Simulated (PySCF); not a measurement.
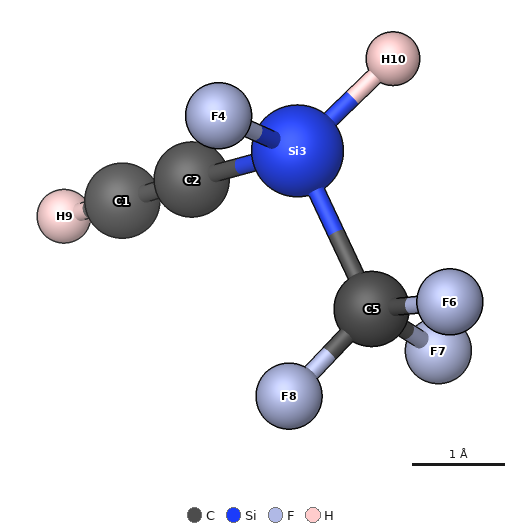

Figure 1. The starting structure (ball-and-stick view, seen at a tilt; atoms are numbered from 1 in the order of the input). Bond lengths as drawn: C–C 1.24 Å, C–F 1.34 to 1.35 Å, C–H 1.02 Å, C–Si 1.85 to 1.94 Å, F–Si 1.60 Å and H–Si 1.46 Å.

# Geometry relaxation of C3H2F4Si

C3H2F4Si, computed with PBE0-D3(BJ)/def2-SVP geometry optimisation, gas phase (PySCF 2.14.0).

### Input file
```
{"job": {"xc": "PBE0", "basis": "def2-SVP", "d3": "d3bj", "grid": 1, "shake": 0.01, "kind": "geom"}, "charge": 0, "multiplicity": 1}
C      2.612270    -0.479820     0.097310
C      1.512250     0.077420     0.173270
Si    -0.153000     0.875090     0.290430
F     -0.242060     2.040140    -0.799240
C     -1.412250    -0.490090    -0.280040
F     -2.682490    -0.024600    -0.273940
F     -1.396970    -1.559020     0.550190
F     -1.160140    -0.955490    -1.510510
H      3.529490    -0.916450     0.032180
H     -0.556670     1.411880     1.585570
```

The first line tells a small driver script what to run in PySCF; the rest is the geometry in Å.

Launch command:
```bash
OMP_NUM_THREADS=1 python <driver script> task.json out
```

### What the program printed
```
step   0  E = -803.26092848  max force = 0.082700
step   1  E = -803.26624500  max force = 0.005358
step   2  E = -803.26654745  max force = 0.002241
step   3  E = -803.26665253  max force = 0.001801
step   4  E = -803.26669533  max force = 0.001413
step   5  E = -803.26671930  max force = 0.000892
step   6  E = -803.26674184  max force = 0.000537
step   7  E = -803.26675565  max force = 0.000670
step   8  E = -803.26676758  max force = 0.000612
step   9  E = -803.26677621  max force = 0.000621
step  10  E = -803.26678376  max force = 0.000453
step  11  E = -803.26678931  max force = 0.000481
step  12  E = -803.26679265  max force = 0.000333
optimisation converged
```

### Trajectory as extended XYZ (Å, eV, eV/Å), 13 frames, from step=0 to step=12
```
10
Properties=species:S:1:pos:R:3:forces:R:3 step=0 energy=-21857.84320
C     2.6123   -0.4798    0.0973   -4.2526   2.1754   0.3061
C     1.5123    0.0774    0.1733    1.1239  -0.5127   0.1573
Si   -0.1530    0.8751    0.2904    0.5211  -1.3288  -0.4111
F    -0.2421    2.0401   -0.7992   -0.0577   0.5838  -0.4374
C    -1.4123   -0.4901   -0.2800   -0.5283  -0.4060   0.1808
F    -2.6825   -0.0246   -0.2739    0.5027  -0.0396  -0.0570
F    -1.3970   -1.5590    0.5502    0.1511   0.4521  -0.1558
F    -1.1601   -0.9555   -1.5105    0.0219   0.2547   0.2010
H     3.5295   -0.9164    0.0322    2.4828  -1.2380  -0.1897
H    -0.5567    1.4119    1.5856    0.0351   0.0593   0.4058
10
Properties=species:S:1:pos:R:3:forces:R:3 step=1 energy=-21857.98787
C     2.6620   -0.3734    0.1435    0.1592  -0.2330  -0.0462
C     1.5223    0.0516    0.1767   -0.1664   0.1222   0.0736
Si   -0.1492    0.7842    0.2433    0.2755   0.0166  -0.1681
F    -0.2255    1.9907   -0.8345   -0.0475  -0.0133   0.0283
C    -1.4726   -0.5073   -0.2935    0.0285   0.0644   0.0727
F    -2.6979    0.0367   -0.2482    0.0093  -0.0469  -0.0268
F    -1.4702   -1.5596    0.5377    0.0105  -0.0215   0.0049
F    -1.2764   -0.9638   -1.5316   -0.0053  -0.0345  -0.0450
H     3.6606   -0.7944    0.0970   -0.2632   0.1751   0.0331
H    -0.5024    1.3146    1.5752   -0.0006  -0.0290   0.0736
10
Properties=species:S:1:pos:R:3:forces:R:3 step=2 energy=-21857.99610
C     2.6395   -0.3775    0.1442    0.0008  -0.1152  -0.0247
C     1.5071    0.0645    0.1757    0.0323   0.0702   0.0352
Si   -0.1495    0.8004    0.2385   -0.0018   0.0334  -0.0633
F    -0.2425    2.0083   -0.8356   -0.0278  -0.0065   0.0382
C    -1.4544   -0.5101   -0.2951   -0.0279   0.0270   0.0222
F    -2.6901    0.0086   -0.2512   -0.0028  -0.0265  -0.0105
F    -1.4319   -1.5618    0.5373    0.0203  -0.0049   0.0194
F    -1.2535   -0.9680   -1.5330    0.0199  -0.0157  -0.0368
H     3.6307   -0.7980    0.1044   -0.0168   0.0467   0.0159
H    -0.5045    1.3128    1.5803    0.0039  -0.0084   0.0045
10
Properties=species:S:1:pos:R:3:forces:R:3 step=3 energy=-21857.99896
C     2.6232   -0.3765    0.1468   -0.0926  -0.0213  -0.0051
C     1.4982    0.0842    0.1760    0.0850   0.0614   0.0001
Si   -0.1575    0.8174    0.2343   -0.0815  -0.0176   0.0054
F    -0.2719    2.0295   -0.8316   -0.0021  -0.0006   0.0224
C    -1.4377   -0.5175   -0.2991   -0.0342   0.0156  -0.0113
F    -2.6866   -0.0319   -0.2591    0.0193  -0.0246  -0.0094
F    -1.3879   -1.5654    0.5375    0.0087   0.0030   0.0084
F    -1.2227   -0.9755   -1.5360    0.0110  -0.0018   0.0006
H     3.6106   -0.7989    0.1151    0.0830  -0.0204   0.0048
H    -0.5168    1.3138    1.5818    0.0032   0.0064  -0.0159
10
Properties=species:S:1:pos:R:3:forces:R:3 step=4 energy=-21858.00012
C     2.6094   -0.3651    0.1519   -0.0673   0.0163   0.0088
C     1.4917    0.1130    0.1791    0.0587   0.0563  -0.0217
Si   -0.1712    0.8319    0.2328   -0.0726  -0.0512   0.0483
F    -0.3065    2.0481   -0.8244    0.0109   0.0069  -0.0073
C    -1.4199   -0.5303   -0.3054   -0.0281  -0.0087  -0.0331
F    -2.6820   -0.0823   -0.2766    0.0170   0.0032  -0.0014
F    -1.3448   -1.5724    0.5372    0.0008  -0.0018   0.0061
F    -1.1833   -0.9886   -1.5389    0.0122   0.0066   0.0187
H     3.5953   -0.7919    0.1275    0.0725  -0.0336  -0.0022
H    -0.5380    1.3168    1.5824   -0.0041   0.0061  -0.0160
10
Properties=species:S:1:pos:R:3:forces:R:3 step=5 energy=-21858.00078
C     2.6043   -0.3474    0.1583   -0.0191   0.0183   0.0128
C     1.4899    0.1387    0.1843    0.0214   0.0362  -0.0211
Si   -0.1836    0.8368    0.2345   -0.0260  -0.0438   0.0459
F    -0.3310    2.0541   -0.8193    0.0082   0.0098  -0.0226
C    -1.4082   -0.5435   -0.3113    0.0096  -0.0100  -0.0210
F    -2.6771   -0.1164   -0.2968    0.0052   0.0068  -0.0020
F    -1.3229   -1.5805    0.5371   -0.0133  -0.0046  -0.0055
F    -1.1499   -1.0023   -1.5404   -0.0007   0.0035   0.0239
H     3.5904   -0.7772    0.1368    0.0220  -0.0149  -0.0044
H    -0.5611    1.3169    1.5824   -0.0073  -0.0013  -0.0058
10
Properties=species:S:1:pos:R:3:forces:R:3 step=6 energy=-21858.00139
C     2.6049   -0.3202    0.1676    0.0270   0.0088   0.0099
C     1.4909    0.1672    0.1924   -0.0201   0.0032  -0.0079
Si   -0.1959    0.8363    0.2383    0.0222  -0.0105   0.0151
F    -0.3530    2.0521   -0.8165   -0.0030   0.0037  -0.0195
C    -1.3978   -0.5596   -0.3177    0.0276  -0.0254   0.0004
F    -2.6705   -0.1460   -0.3230   -0.0137   0.0195  -0.0003
F    -1.3141   -1.5924    0.5363   -0.0092  -0.0012  -0.0068
F    -1.1166   -1.0206   -1.5404    0.0004   0.0006   0.0072
H     3.5923   -0.7503    0.1463   -0.0253   0.0100  -0.0032
H    -0.5894    1.3127    1.5823   -0.0059  -0.0086   0.0051
10
Properties=species:S:1:pos:R:3:forces:R:3 step=7 energy=-21858.00177
C     2.6086   -0.2988    0.1746    0.0306   0.0070   0.0044
C     1.4921    0.1830    0.1981   -0.0248  -0.0187   0.0023
Si   -0.2023    0.8324    0.2404    0.0273   0.0152  -0.0084
F    -0.3654    2.0452   -0.8176   -0.0089  -0.0023  -0.0056
C    -1.3927   -0.5708   -0.3214    0.0345  -0.0142   0.0160
F    -2.6658   -0.1578   -0.3391   -0.0141   0.0072  -0.0019
F    -1.3157   -1.6016    0.5357   -0.0098   0.0034  -0.0135
F    -1.0990   -1.0333   -1.5401   -0.0052  -0.0058   0.0001
H     3.5981   -0.7245    0.1526   -0.0281   0.0154  -0.0005
H    -0.6071    1.3056    1.5822   -0.0016  -0.0072   0.0072
10
Properties=species:S:1:pos:R:3:forces:R:3 step=8 energy=-21858.00209
C     2.6142   -0.2748    0.1823    0.0161   0.0111  -0.0011
C     1.4931    0.1961    0.2033   -0.0179  -0.0315   0.0068
Si   -0.2076    0.8271    0.2413    0.0141   0.0275  -0.0210
F    -0.3786    2.0365   -0.8200   -0.0091  -0.0075   0.0085
C    -1.3882   -0.5826   -0.3246    0.0118  -0.0138   0.0145
F    -2.6614   -0.1684   -0.3528   -0.0102   0.0052  -0.0003
F    -1.3196   -1.6121    0.5341    0.0019   0.0054  -0.0044
F    -1.0862   -1.0473   -1.5401    0.0022  -0.0038  -0.0093
H     3.6072   -0.6913    0.1604   -0.0111   0.0101   0.0022
H    -0.6220    1.2961    1.5817    0.0022  -0.0028   0.0041
10
Properties=species:S:1:pos:R:3:forces:R:3 step=9 energy=-21858.00233
C     2.6195   -0.2513    0.1890   -0.0001   0.0159  -0.0038
C     1.4927    0.2057    0.2067   -0.0054  -0.0319   0.0046
Si   -0.2128    0.8219    0.2406   -0.0037   0.0241  -0.0173
F    -0.3931    2.0284   -0.8226   -0.0038  -0.0064   0.0133
C    -1.3845   -0.5943   -0.3274   -0.0021   0.0044   0.0084
F    -2.6581   -0.1797   -0.3623    0.0006  -0.0094  -0.0008
F    -1.3200   -1.6223    0.5327    0.0037   0.0031  -0.0019
F    -1.0764   -1.0602   -1.5409   -0.0003  -0.0034  -0.0056
H     3.6171   -0.6553    0.1690    0.0074   0.0014   0.0032
H    -0.6336    1.2865    1.5807    0.0035   0.0022  -0.0001
10
Properties=species:S:1:pos:R:3:forces:R:3 step=10 energy=-21858.00253
C     2.6249   -0.2259    0.1949   -0.0110   0.0174  -0.0034
C     1.4913    0.2141    0.2087    0.0034  -0.0230  -0.0014
Si   -0.2188    0.8169    0.2387   -0.0141   0.0091  -0.0038
F    -0.4094    2.0211   -0.8248    0.0031  -0.0022   0.0093
C    -1.3810   -0.6069   -0.3298   -0.0233   0.0111  -0.0054
F    -2.6562   -0.1961   -0.3693    0.0086  -0.0114   0.0009
F    -1.3166   -1.6335    0.5312    0.0098  -0.0020   0.0086
F    -1.0684   -1.0736   -1.5420    0.0041   0.0015  -0.0035
H     3.6284   -0.6143    0.1787    0.0176  -0.0054   0.0024
H    -0.6432    1.2775    1.5792    0.0018   0.0048  -0.0037
10
Properties=species:S:1:pos:R:3:forces:R:3 step=11 energy=-21858.00268
C     2.6283   -0.2056    0.1979   -0.0097   0.0128  -0.0008
C     1.4889    0.2192    0.2085    0.0056  -0.0090  -0.0059
Si   -0.2244    0.8133    0.2367   -0.0134  -0.0058   0.0097
F    -0.4222    2.0165   -0.8262    0.0069   0.0031   0.0004
C    -1.3788   -0.6170   -0.3311   -0.0247   0.0198  -0.0117
F    -2.6563   -0.2131   -0.3717    0.0130  -0.0145   0.0010
F    -1.3089   -1.6422    0.5310    0.0071  -0.0063   0.0092
F    -1.0629   -1.0830   -1.5428    0.0013   0.0022   0.0023
H     3.6370   -0.5806    0.1858    0.0148  -0.0070   0.0002
H    -0.6498    1.2719    1.5775   -0.0010   0.0046  -0.0045
10
Properties=species:S:1:pos:R:3:forces:R:3 step=12 energy=-21858.00277
C     2.6296   -0.1937    0.1980   -0.0036   0.0057   0.0017
C     1.4866    0.2215    0.2072    0.0032   0.0017  -0.0056
Si   -0.2284    0.8119    0.2355   -0.0041  -0.0120   0.0134
F    -0.4287    2.0149   -0.8268    0.0056   0.0046  -0.0060
C    -1.3779   -0.6229   -0.3310   -0.0171   0.0125  -0.0112
F    -2.6578   -0.2274   -0.3704    0.0084  -0.0068   0.0017
F    -1.3003   -1.6473    0.5316    0.0049  -0.0066   0.0084
F    -1.0604   -1.0877   -1.5429    0.0012   0.0026   0.0025
H     3.6415   -0.5609    0.1883    0.0043  -0.0039  -0.0019
H    -0.6535    1.2707    1.5763   -0.0028   0.0022  -0.0029
```

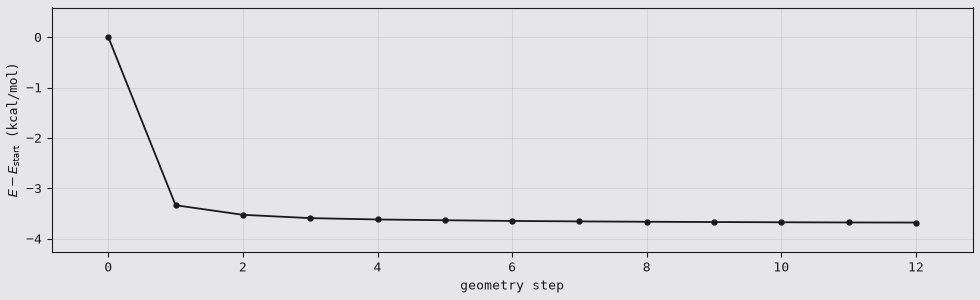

Figure 2. Progress of the relaxation, step by step (steps are counted from 0).

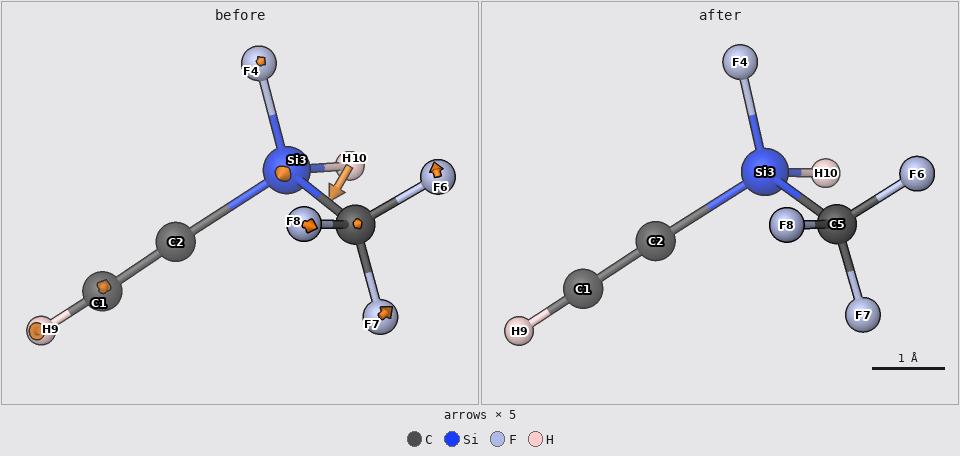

Figure 3. Before (left) and after (right) the relaxation, at one scale (ball-and-stick view, seen at a tilt). The orange arrows give the displacements, magnified 5 times. H10 moves most after the best rigid fit: 0.12 Å. Largest moves by element: H 0.12 Å, Si 0.07 Å, F 0.05 Å, C 0.05 Å. Among the contacts that change: C1–H9 1.018 → 1.076 Å, C2–Si3 1.850 → 1.814 Å, Si3–H10 1.459 → 1.479 Å, Si3–F4 1.598 → 1.617 Å. Among the angles that change: C2–Si3–H10 117.6° → 112.8°, C2–Si3–C5 105.2° → 108.5°. After 12 geometry steps the energy has fallen by 3.68 kcal/mol. Largest force component: 4.3 eV/Å at the start, 0.017 eV/Å at the end. (Atoms are counted from 1 in the order of the input.)

### Key numbers

```csv
quantity,value
outcome,converged
total energy,−803.266793 hartree
dipole moment,2.68 D
point group,C1
hardware,"1 CPU thread, shared host"
wall time,84 s
peak memory,0.51 GiB
```

Hardware: one thread of Arm Neoverse V1. The machine was shared with other jobs.
